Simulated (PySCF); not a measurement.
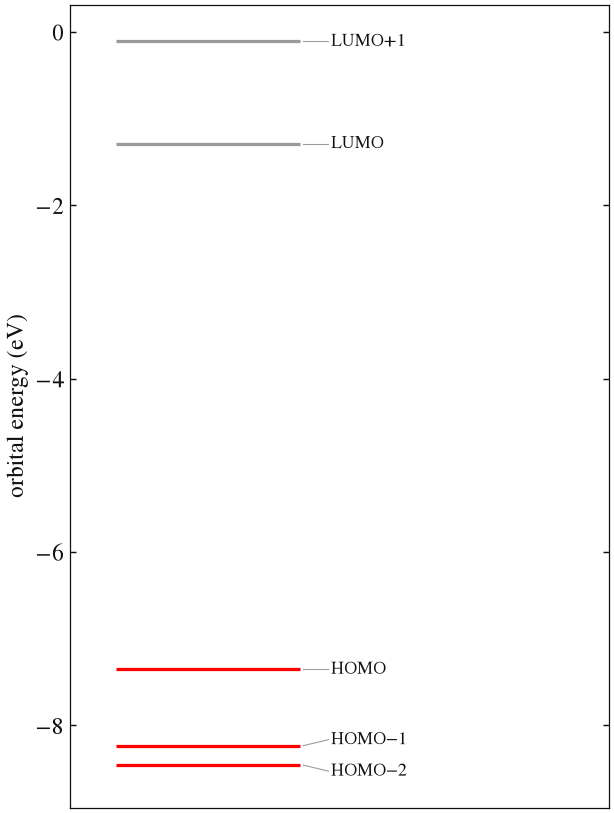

Kohn-Sham orbital energies near the frontier, PBE0/def2-SVPD with PySCF 2.14.0, at a GFN2-xTB geometry (no frequency check), isolated molecule; empty levels in grey, levels within 0.03 eV side by side.

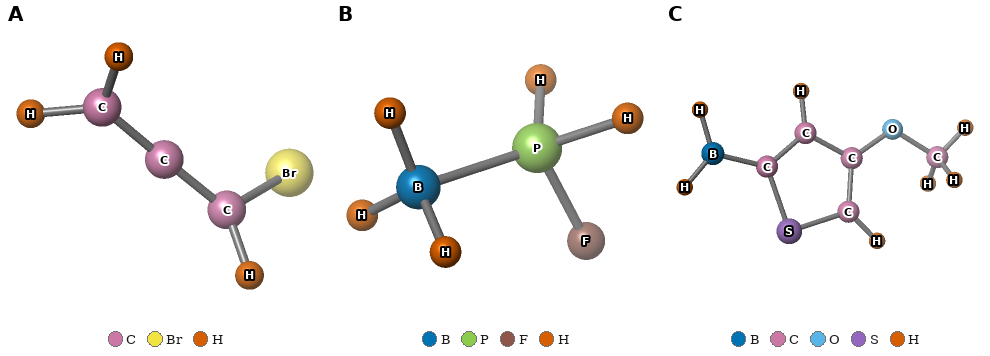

### Which molecule has this level scheme? Choose among the lettered structures.

Structure A, C₃H₃Br, SMILES C=C=CBr. HOMO −7.35 eV, LUMO −1.29 eV, separation 6.06 eV.

Caveats: the tight-binding geometry is rougher than a DFT one and adds to the error; spin-orbit coupling is left out, and with Br it can shift these levels and split any degenerate set; empty levels above zero depend strongly on the basis.

Cost: 3 timed runs behind this (TDDFT PBE0/def2-SVPD; inputs of 7 to 15 atoms) took 4.5 to 37 s of wall time each, on one thread (processor not recorded).
